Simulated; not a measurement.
**CH₅NSZn (SMILES C[NH][Zn][SH]): density, localisation and related maps**

The calculation's input:

```
crystal:
  periodic: [false, false, false]
  atoms:
    - {symbol: C, position_ang: [1.345001, 0.621409, -0.602704]}
    - {symbol: N, position_ang: [-0.010826, 0.148713, -0.407004]}
    - {symbol: S, position_ang: [-3.332515, 2.372455, -0.517030]}
    - {symbol: Zn, position_ang: [-1.503135, 1.187561, -0.381323]}
    - {symbol: H, position_ang: [1.963495, -0.111041, -1.158683]}
    - {symbol: H, position_ang: [1.895620, 0.855406, 0.334219]}
    - {symbol: H, position_ang: [1.350569, 1.545315, -1.205600]}
    - {symbol: H, position_ang: [-0.037038, -0.737447, 0.090641]}
    - {symbol: H, position_ang: [-3.179031, 2.892997, 0.724695]}
basis:
  gaussian: {orbitals: def2-TZVPD}
total_charge: 0
hamiltonian: {xc: pbe0}
output: {forces: true, orbitals: {seedname: orbitals}}
```

Command:

```sh
dft run input.yaml --threads 2 --pin off --max-ram 4350MiB --events-out events.jsonl --progress --plain --runs-dir runs
```

Geometry: B3LYP-D3(BJ)/def2-SVP.

Level of theory: isolated molecule in a Gaussian basis; Kohn-Sham density functional theory, functional PBE0.

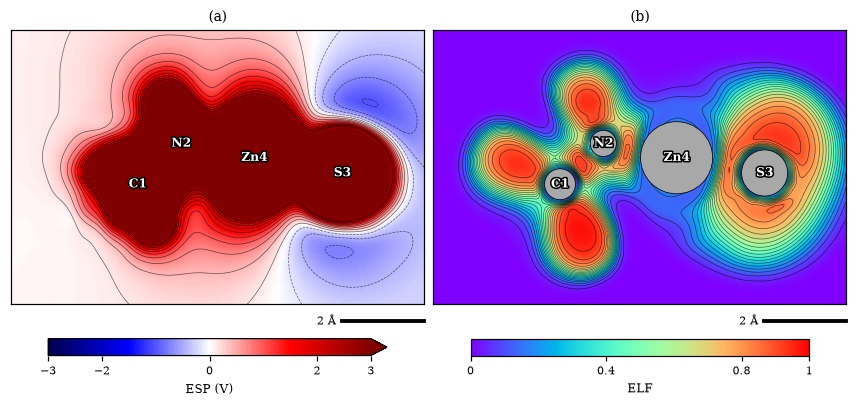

Figure 1. (a) molecular electrostatic potential; (b) electron localisation function on the plane of atoms C1, N2 and Zn4. Grey discs cover the atomic cores in the ELF map.

Question: Describe what can be read from this map.

Answer:
- Atoms in the plane: C, N, S and Zn.
- C–N (1.45 Å): the ELF peaks at about 0.90 between the atoms; a covalent bond.
- Zn–N (1.82 Å): the ELF peaks at about 0.85 in the valence shell of N, 0.6 Å from its nucleus, and is about 0.30 at the midpoint.
- Zn–S (2.18 Å): the ELF peaks at about 0.85 in the valence shell of S, 0.9 Å from its nucleus, and is about 0.60 at the midpoint.
- The ELF also peaks beside S3, away from the bonds: lone-pair regions.
- In this plane, outside the dense part of the molecule, the potential is most negative (−1.0 V) near S3.

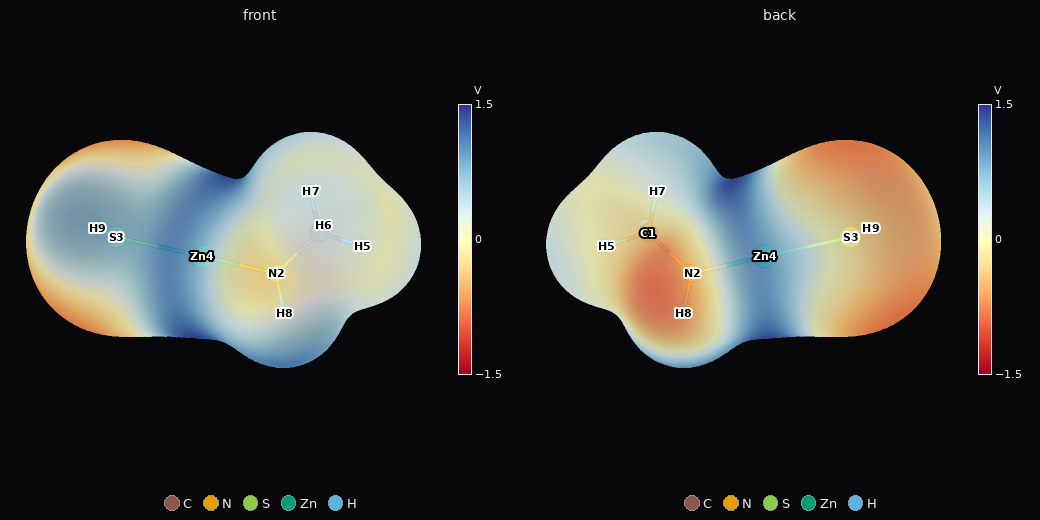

Figure 2. The electrostatic potential painted on the density surface at 0.001 e/bohr³, seen from the front and from behind; red is negative and blue positive.

Question: Which sites attract a positive test charge, and which a negative one?

Answer: A positive charge is drawn to the negative regions and a negative charge to the positive ones. The most negative region (about −0.9 V) lies over N2, the most positive (about +1.4 V) over Zn4.

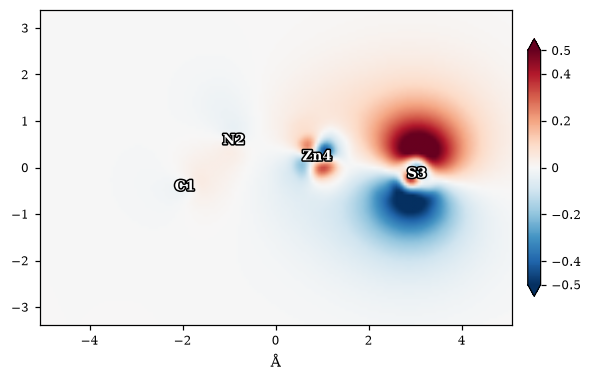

Figure 3. The HOMO−1 on the plane of atoms C1, N2 and Zn4 (values in Å⁻³ᐟ²; the overall sign is arbitrary).

Question: Describe this orbital and give its energy.

Answer: It lies mainly on S3 (about 85 %) and Zn4 (about 10 %); largely a lone pair of S3. Its energy is −7.29 eV.

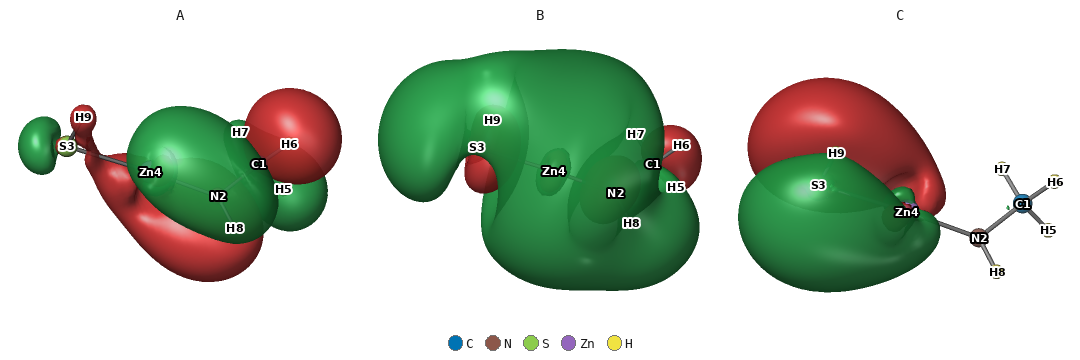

Figure 4. Three frontier orbitals at ±0.04 Å⁻³ᐟ² (green and red are the two phases), in no order.

Question: Which picture is the HOMO−1, the HOMO and the LUMO?

Answer: C is the HOMO−1 (−7.29 eV). By Hirshfeld shares it lies mainly on S3 (about 85 %) and Zn4 (about 10 %); largely a lone pair of S3. A is the HOMO (−6.36 eV). Its weight (Hirshfeld) is mainly on N2 (about 60 %), Zn4 (about 10 %), C1 (about 10 %) and H6 (about 5 %). B is the LUMO (−0.78 eV). It lies mainly on Zn4 (about 50 %), S3 (about 20 %), N2 (about 10 %) and H9 (about 5 %).

Question: What is the HOMO–LUMO gap?

Answer: 5.58 eV between the orbital energies.

Cost: the run behind this (9 atoms in its input) took 6.9 s on 2 threads of Arm Neoverse V2. The host was shared, and the program was a development build.
